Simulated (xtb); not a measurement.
Frequency calculation of CH3AlBrO

The run: frequency calculation of CH3AlBrO, multiplicity 2. Method and program: GFN2-xTB (xtb 6.7.1).

The geometry was optimised with GFN2-xTB.

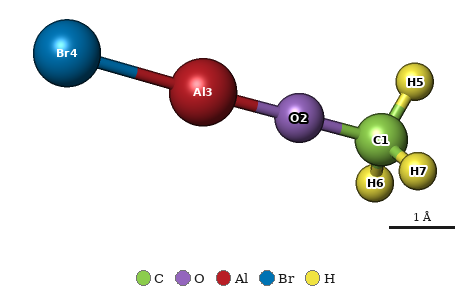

Fig. 1: The structure (ball-and-stick view, seen at a tilt; atoms are numbered from 1 in the order of the input). Sticks mark near contacts.

The input (geom.xyz):
```
7

C     -0.46380     0.61432    -0.99076
O      0.05613    -0.08303     0.11738
Al     0.66673    -0.90119     1.41880
Br     1.53465    -2.01262     3.28434
H     -0.09116     1.63921    -0.98271
H     -1.55294     0.62296    -0.93622
H     -0.14961     0.12034    -1.91083
```

File .CHRG:
```
0
```

File .UHF:
```
1
```

File input.inp:
```
$hess
   sccacc=1
$end
```

Command:
```bash
xtb geom.xyz --hess --input input.inp > out.txt
```

The program's output:
```
* xtb version 6.7.1
   ID    Z sym.   atoms
    1    6 C      1
    2    8 O      2
    3   13 Al     3
    4   35 Br     4
    5    1 H      5-7

           -------------------------------------------------
          |                Calculation Setup                |
           -------------------------------------------------

          program call               : xtb geom.xyz --hess --input input.inp
          coordinate file            : geom.xyz
          omp threads                :                     1

           -------------------------------------------------
          |                 G F N 2 - x T B                 |
           -------------------------------------------------

      * Hamiltonian:
        H0-scaling (s, p, d)           1.850000    2.230000    2.230000
        zeta-weighting                 0.500000
      * Dispersion:
        s8                             2.700000
        a1                             0.520000
        a2                             5.000000
        s9                             5.000000
      * Repulsion:
        kExp                           1.500000    1.000000
        rExp                           1.000000
      * Coulomb:
        alpha                          2.000000
        third order                    shell-resolved
        anisotropic                    true
        a3                             3.000000
        a5                             4.000000
        cn-shift                       1.200000
        cn-exp                         4.000000
        max-rad                        5.000000

          ...................................................
          :                      SETUP                      :
          :.................................................:
          :  # basis functions                  31          :
          :  # atomic orbitals                  29          :
          :  # shells                           13          :
          :  # electrons                        23          :
          :  max. iterations                   250          :
          :  Hamiltonian                  GFN2-xTB          :
          :  restarted?                      false          :
          :  GBSA solvation                  false          :
          :  PC potential                    false          :
          :  electronic temp.          300.0000000     K    :
          :  accuracy                    1.0000000          :
          :  -> integral cutoff          0.2500000E+02      :
          :  -> integral neglect         0.1000000E-07      :
          :  -> SCF convergence          0.1000000E-05 Eh   :
          :  -> wf. convergence          0.1000000E-03 e    :
          :  Broyden damping             0.4000000          :
          :  net charge                          0          :
          :  unpaired electrons                  1          :
          ...................................................

 iter      E             dE          RMSdq      gap      omega  full diag
   1    -13.0200332 -0.130200E+02  0.968E+00    2.76       0.0  T
   2    -13.0385391 -0.185058E-01  0.662E+00    3.06       1.0  T
   3    -13.0289754  0.956369E-02  0.317E+00    3.72       1.0  T
   4    -13.0447243 -0.157490E-01  0.161E+00    3.81       1.0  T
   5    -13.0458417 -0.111740E-02  0.699E-01    3.83       1.0  T
   6    -13.0459369 -0.952059E-04  0.660E-01    3.74       1.0  T
   7    -13.0461611 -0.224180E-03  0.190E-01    3.71       1.0  T
   8    -13.0461790 -0.178440E-04  0.218E-01    3.71       1.0  T
   9    -13.0461058  0.731998E-04  0.320E-01    3.73       1.0  T
  10    -13.0462065 -0.100710E-03  0.354E-02    3.73       1.1  T
  11    -13.0462061  0.317932E-06  0.341E-02    3.73       1.1  T
  12    -13.0462069 -0.732921E-06  0.709E-03    3.73       5.3  T
  13    -13.0462069 -0.365980E-07  0.460E-04    3.73      82.2  T
  14    -13.0462069 -0.253735E-09  0.249E-04    3.73     151.6  T

   *** convergence criteria satisfied after 14 iterations ***

         #    Occupation            Energy/Eh            Energy/eV
      -------------------------------------------------------------
         1        2.0000           -0.8315156             -22.6267
       ...           ...                  ...                  ...
         6        2.0000           -0.5394032             -14.6779
         7        2.0000           -0.4582052             -12.4684
         8        2.0000           -0.4455160             -12.1231
         9        2.0000           -0.4454999             -12.1227
        10        2.0000           -0.4273053             -11.6276
        11        2.0000           -0.4273000             -11.6274
        12        1.0000           -0.3296762              -8.9709 (HOMO)
        13                         -0.1926909              -5.2434 (LUMO)
        14                         -0.1926479              -5.2422
        15                         -0.1491008              -4.0572
        16                         -0.1490411              -4.0556
        17                         -0.0119203              -0.3244
       ...                                ...                  ...
        29                          1.7373977              47.2770
      -------------------------------------------------------------
                  HL-Gap            0.1369854 Eh            3.7276 eV
             Fermi-level           -0.3198358 Eh           -8.7032 eV

 SCC (total)                   0 d,  0 h,  0 min,  0.011 sec
 SCC setup                      ...        0 min,  0.000 sec (  1.031%)
 Dispersion                     ...        0 min,  0.000 sec (  0.440%)
 classical contributions        ...        0 min,  0.000 sec (  0.166%)
 integral evaluation            ...        0 min,  0.001 sec ( 13.244%)
 iterations                     ...        0 min,  0.007 sec ( 58.839%)
 molecular gradient             ...        0 min,  0.003 sec ( 23.961%)
 printout                       ...        0 min,  0.000 sec (  2.108%)

         :::::::::::::::::::::::::::::::::::::::::::::::::::::
         ::                     SUMMARY                     ::
         :::::::::::::::::::::::::::::::::::::::::::::::::::::
         :: total energy             -12.965464228801 Eh    ::
         :: gradient norm              0.000023917437 Eh/a0 ::
         :: HOMO-LUMO gap              3.727561737302 eV    ::
         ::.................................................::
         :: SCC energy               -13.046209306212 Eh    ::
         :: -> isotropic ES            0.034174925189 Eh    ::
         :: -> anisotropic ES          0.003222293015 Eh    ::
         :: -> anisotropic XC         -0.009183541784 Eh    ::
         :: -> dispersion             -0.003302417184 Eh    ::
         :: repulsion energy           0.080745077411 Eh    ::
         :: add. restraining           0.000000000000 Eh    ::
         :: total charge              -0.000000000000 e     ::
         :::::::::::::::::::::::::::::::::::::::::::::::::::::

           -------------------------------------------------
          |                Numerical Hessian                |
           -------------------------------------------------
step length          :   0.00500
SCC accuracy         :   1.00000
Hessian scale factor :   1.00000
frozen atoms in %    :   0.00000    0
RMS gradient         :   0.00002
estimated CPU  time      0.01 min

writing file <hessian>.

 projected vibrational frequencies (cm⁻¹)
eigval :       -0.00    -0.00    -0.00     0.00     0.00     0.00
eigval :       22.92    23.27   232.63   232.70   277.36   682.83
eigval :     1127.72  1127.80  1165.14  1401.13  1471.41  1471.44
eigval :     2981.50  2981.71  2988.23
           -------------------------------------------------
          |                Property Printout                |
           -------------------------------------------------

    * Orbital Energies and Occupations

         #    Occupation            Energy/Eh            Energy/eV
      -------------------------------------------------------------
         1        2.0000           -0.8315157             -22.6267
         2        2.0000           -0.6923442             -18.8396
         3        2.0000           -0.6288358             -17.1115
         4        2.0000           -0.5488976             -14.9363
         5        2.0000           -0.5394081             -14.6780
         6        2.0000           -0.5394031             -14.6779
         7        2.0000           -0.4582058             -12.4684
         8        2.0000           -0.4455160             -12.1231
         9        2.0000           -0.4454998             -12.1227
        10        2.0000           -0.4273052             -11.6276
        11        2.0000           -0.4273000             -11.6274
        12        1.0000           -0.3296777              -8.9710 (HOMO)
        13                         -0.1926918              -5.2434 (LUMO)
        14                         -0.1926488              -5.2422
        15                         -0.1491021              -4.0573
        16                         -0.1490425              -4.0557
        17                         -0.0119209              -0.3244
        18                         -0.0114927              -0.3127
        19                          0.0011011               0.0300
        20                          0.0486892               1.3249
        21                          0.0487131               1.3256
        22                          0.0862561               2.3471
        23                          0.1374890               3.7413
       ...                                ...                  ...
        29                          1.7373965              47.2770
      -------------------------------------------------------------
                  HL-Gap            0.1369859 Eh            3.7276 eV
             Fermi-level           -0.3198368 Eh           -8.7032 eV

     #   Z          covCN         q      C6AA      α(0)
     1   6 C        3.631     0.038    20.332     6.492
     2   8 O        1.585    -0.358    20.092     6.049
     3  13 Al       1.532     0.386   197.712    34.637
     4  35 Br       0.789    -0.204   190.309    22.241
     5   1 H        0.924     0.046     2.371     2.408
     6   1 H        0.924     0.046     2.369     2.407
     7   1 H        0.924     0.046     2.368     2.406

 Mol. C6AA /au·bohr⁶  :       1641.768312
 Mol. C8AA /au·bohr⁸  :      90374.651245
 Mol. α(0) /au        :         76.640334

Wiberg/Mayer (AO) data.
largest (>0.10) Wiberg bond orders for each atom

 ---------------------------------------------------------------------------
     #   Z sym  total        # sym  WBO       # sym  WBO       # sym  WBO
 ---------------------------------------------------------------------------
     1   6 C    3.941 --     5 H    0.981     6 H    0.981     7 H    0.981
                             2 O    0.954
     2   8 O    2.383 --     3 Al   1.380     1 C    0.954
     3  13 Al   2.747 --     2 O    1.380     4 Br   1.294
     4  35 Br   1.323 --     3 Al   1.294
     5   1 H    0.998 --     1 C    0.981
     6   1 H    0.998 --     1 C    0.981
     7   1 H    0.998 --     1 C    0.981
 ---------------------------------------------------------------------------

Topologies differ in total number of bonds
Writing topology from bond orders to xtbtopo.mol

molecular dipole:
                 x           y           z       tot (Debye)
 q only:       -0.334       0.427      -0.717
   full:       -0.650       0.838      -1.396       4.456
molecular quadrupole (traceless):
                xx          xy          yy          xz          yz          zz
 q only:        2.004       1.811       1.091      -3.031       3.892      -3.095
  q+dip:        5.856       5.323       3.058      -8.802      11.416      -8.914
   full:        6.454       5.866       3.370      -9.700      12.581      -9.824

           -------------------------------------------------
          |               Frequency Printout                |
           -------------------------------------------------
 projected vibrational frequencies (cm⁻¹)
Refinement of some symmetry elements was terminated before convergence was reached.
Some symmetry elements may remain unidentified.
Molecule has the following symmetry elements: (C3) 3*(sigma)
It seems to be the C3v point group
eigval :       -0.00    -0.00    -0.00     0.00     0.00     0.00
eigval :       22.92    23.27   232.63   232.70   277.36   682.83
eigval :     1127.72  1127.80  1165.14  1401.13  1471.41  1471.44
eigval :     2981.50  2981.71  2988.23
 reduced masses (amu)
   1: 24.19   2: 73.31   3: 64.83   4: 23.42   5: 20.70   6: 28.85   7: 26.39   8: 26.36
   9: 14.45  10: 14.42  11: 42.67  12: 20.59  13:  3.68  14:  3.68  15: 15.34  16:  2.59
  17:  1.59  18:  1.59  19:  1.97  20:  1.97  21:  1.19
 IR intensities (km·mol⁻¹)
   1:  0.37   2:  0.39   3:  0.14   4:  0.64   5:  0.92   6:  0.47   7:  2.80   8:  2.74
   9: 13.72  10: 13.69  11:  1.90  12: 68.25  13:  1.25  14:  1.12  15:179.86  16:  0.56
  17:  3.67  18:  3.69  19: 28.60  20: 28.53  21: 32.73
 Raman intensities (Ä⁴*amu⁻¹)
   1:  0.00   2:  0.00   3:  0.00   4:  0.00   5:  0.00   6:  0.00   7:  0.00   8:  0.00
   9:  0.00  10:  0.00  11:  0.00  12:  0.00  13:  0.00  14:  0.00  15:  0.00  16:  0.00
  17:  0.00  18:  0.00  19:  0.00  20:  0.00  21:  0.00
 output can be read by thermo (or use thermo option).
 writing <g98.out> molden fake output.
 recommended (thermochemical) frequency scaling factor: 1.0
           -------------------------------------------------
          |             Thermodynamic Functions             |
           -------------------------------------------------

c3v symmetry found (for desy threshold:  0.10E+00) used in thermo

          ...................................................
          :                      SETUP                      :
          :.................................................:
          :  # frequencies                          15      :
          :  # imaginary freq.                       0      :
          :  linear?                             false      :
          :  only rotor calc.                    false      :
          :  symmetry                              c3v      :
          :  rotational number                       3      :
          :  scaling factor                  1.0000000      :
          :  rotor cutoff                   50.0000000 cm⁻¹ :
          :  imag. cutoff                  -20.0000000 cm⁻¹ :
          :.................................................:

    mode    ω/cm⁻¹     T·S(HO)/kcal·mol⁻¹    T·S(FR)/kcal·mol⁻¹   T·S(vib)
   ------------------------------------------------------------------------
       1     22.92    -1.89725 (  4.23%)    -1.28698 ( 95.77%)    -1.31280
       2     23.27    -1.88836 (  4.48%)    -1.28254 ( 95.52%)    -1.30969
       3    232.63    -0.55413 ( 99.79%)    -0.60104 (  0.21%)    -0.55423
       4    232.70    -0.55397 ( 99.79%)    -0.60095 (  0.21%)    -0.55407
       5    277.36    -0.46210 ( 99.89%)    -0.54895 (  0.11%)    -0.46220
   ------------------------------------------------------------------------

   temp. (K)  partition function   enthalpy   heat capacity  entropy
                                   cal/mol     cal/K/mol   cal/K/mol   J/K/mol
 298.15  VIB   282.                 2170.688      9.244     14.594
         ROT  0.245E+05              888.752      2.981     23.068
         INT  0.693E+07             3059.441     12.225     37.662
         TR   0.157E+28             1481.254      4.968     40.658
         TOT                        4540.6946    17.1930    78.3201   327.6914

       T/K    H(0)-H(T)+PV         H(T)/Eh          T*S/Eh         G(T)/Eh
   ------------------------------------------------------------------------
    298.15    0.723606E-02    0.486708E-01    0.372124E-01    0.114584E-01
   ------------------------------------------------------------------------

         :::::::::::::::::::::::::::::::::::::::::::::::::::::
         ::                  THERMODYNAMIC                  ::
         :::::::::::::::::::::::::::::::::::::::::::::::::::::
         :: total free energy         -12.954005798439 Eh   ::
         ::.................................................::
         :: total energy              -12.965464228851 Eh   ::
         :: zero point energy           0.041434790402 Eh   ::
         :: G(RRHO) w/o ZPVE           -0.029976359991 Eh   ::
         :: G(RRHO) contrib.            0.011458430411 Eh   ::
         :::::::::::::::::::::::::::::::::::::::::::::::::::::

           -------------------------------------------------
          | TOTAL ENERGY              -12.965464228851 Eh   |
          | TOTAL ENTHALPY            -12.916793381048 Eh   |
          | TOTAL FREE ENERGY         -12.954005798439 Eh   |
          | GRADIENT NORM               0.000023837869 Eh/α |
          | HOMO-LUMO GAP               3.727576692608 eV   |
           -------------------------------------------------

------------------------------------------------------------------------
------------------------------------------------------------------------
 total:
 *  cpu-time:     0 d,  0 h,  0 min,  0.368 sec
 * ratio c/w:     0.990 speedup
 SCF:
 *  cpu-time:     0 d,  0 h,  0 min,  0.011 sec
 * ratio c/w:     1.000 speedup
 analytical hessian:
 *  cpu-time:     0 d,  0 h,  0 min,  0.335 sec
 * ratio c/w:     1.000 speedup
```

File vibspectrum:
```
$vibrational spectrum
#  mode     symmetry     wave number   IR intensity    selection rules
#                         cm**(-1)      (km*mol⁻¹)        IR
     1                      -0.00         0.00000          -
     2                      -0.00         0.00000          -
     3                      -0.00         0.00000          -
     4                       0.00         0.00000          -
     5                       0.00         0.00000          -
     6                       0.00         0.00000          -
     7        a             22.92         2.79647         YES
     8        a             23.27         2.74410         YES
     9        a            232.63        13.72317         YES
    10        a            232.70        13.69064         YES
    11        a            277.36         1.90390         YES
    12        a            682.83        68.24945         YES
    13        a           1127.72         1.24758         YES
    14        a           1127.80         1.11978         YES
    15        a           1165.14       179.86473         YES
    16        a           1401.13         0.56122         YES
    17        a           1471.41         3.67337         YES
    18        a           1471.44         3.69220         YES
    19        a           2981.50        28.59873         YES
    20        a           2981.71        28.52665         YES
    21        a           2988.23        32.72797         YES
$end
```

Standard error:
```
normal termination of xtb
```

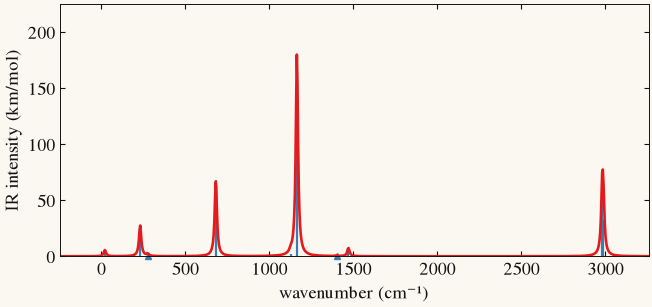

Fig. 2: Harmonic infrared spectrum, unscaled: sticks (degenerate modes added up, dark ones marked on the axis) with a Lorentzian envelope of 16 cm⁻¹ full width, scaled to the tallest stick. 15 modes from 23 to 2988 cm⁻¹, none imaginary. The strongest line is at 1165 cm⁻¹ (180 km/mol). All modes, in cm⁻¹ (km/mol): 23 (2.8), 23 (2.7), 233 (13.7), 233 (13.7), 277 (1.9), 683 (68), 1128 (1.2), 1128 (1.1), 1165 (180), 1401 (0.6), 1471 (3.7), 1471 (3.7), 2982 (29), 2982 (29), 2988 (33).

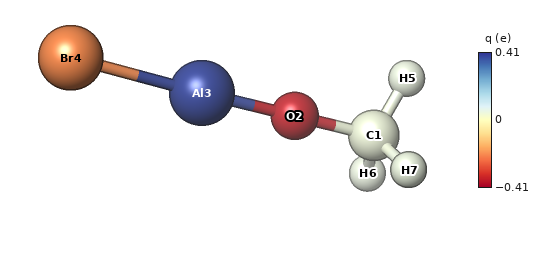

Fig. 3: Mulliken charges, as the colour of each atom (ball-and-stick view, seen at a tilt; atoms are numbered from 1 in the order of the input). By element: C +0.04, O −0.36, Al +0.39, Br −0.20 and H +0.05 e.

Summary:

| quantity | value |
| --- | --- |
| outcome | converged |
| electrons treated | 23 |
| total energy | −12.965464 hartree |
| dispersion energy | −0.003302 hartree |
| basis functions | 31 |
| zero-point energy | 0.041435 hartree |
| dipole moment | 4.46 D |
| wavenumbers, lowest and highest | 23 and 2988 cm⁻¹ |
| hardware | 1 thread of Intel Xeon @ 2.50GHz (Skylake/Cascade Lake), 189 GiB of memory available, shared host |
| peak memory | 0.072 GiB |

Remarks:

Settings chosen away from the usual ones: method = gfn2-xtb; task = frequencies; x = {"hess_scc_accuracy": 1}; geo = {"prev": "A"}. The record of the run, not the program, notes: no spin polarisation: high-spin states lie too high.
